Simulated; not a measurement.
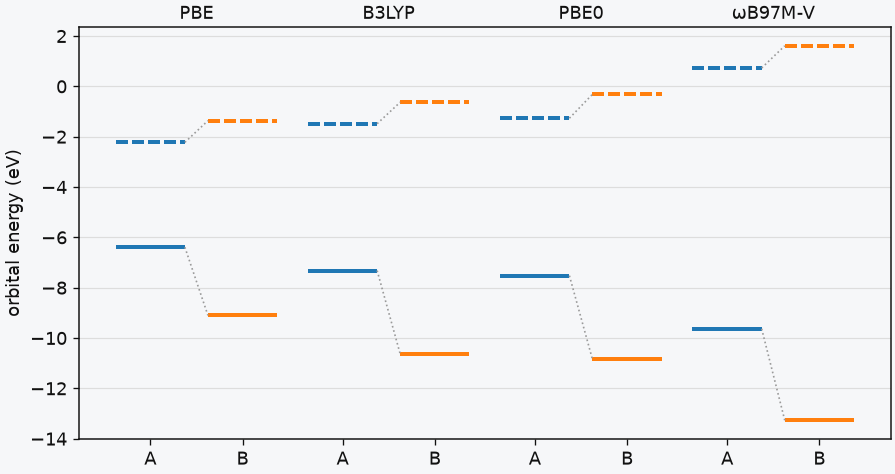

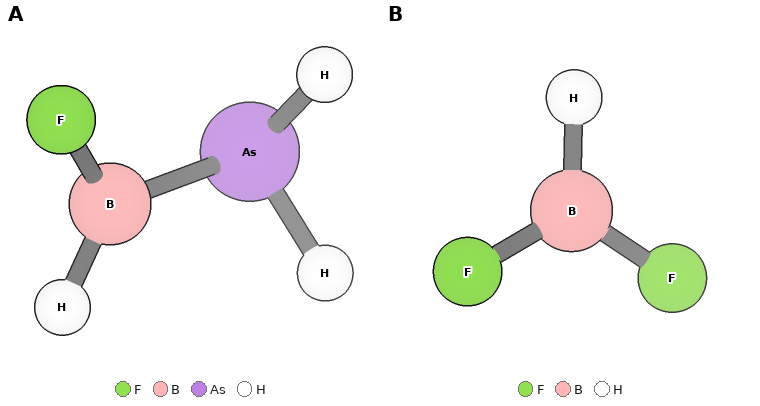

One change: A, BAsH₃F (SMILES FB[AsH2]), becomes B, BHF₂ (SMILES FBF). AsH₂ on B is replaced by F. HOMO (solid) and LUMO (dashed) computed in def2-TZVPP at PBE0-D4/def2-TZVP geometries, both minima by their frequencies, gas phase. Empty levels above zero depend strongly on the basis.

What does the change do to HOMO and LUMO?

PBE: the HOMO falls by 2.71 eV, the LUMO rises by 0.86 eV, and the separation goes from 4.17 to 7.74 eV. B3LYP: the HOMO falls by 3.32 eV, the LUMO rises by 0.86 eV, and the separation goes from 5.84 to 10.01 eV. PBE0: the HOMO falls by 3.33 eV, the LUMO rises by 0.95 eV, and the separation goes from 6.26 to 10.54 eV. ωB97M-V: the HOMO falls by 3.64 eV, the LUMO rises by 0.88 eV, and the separation goes from 10.36 to 14.88 eV.

Do the functionals agree on the effect?

They agree on the direction for both levels; the HOMO shift lies between −3.64 and −2.71 eV and the LUMO shift between 0.86 and 0.95 eV, while the separations themselves differ by up to 7.1 eV between functionals.
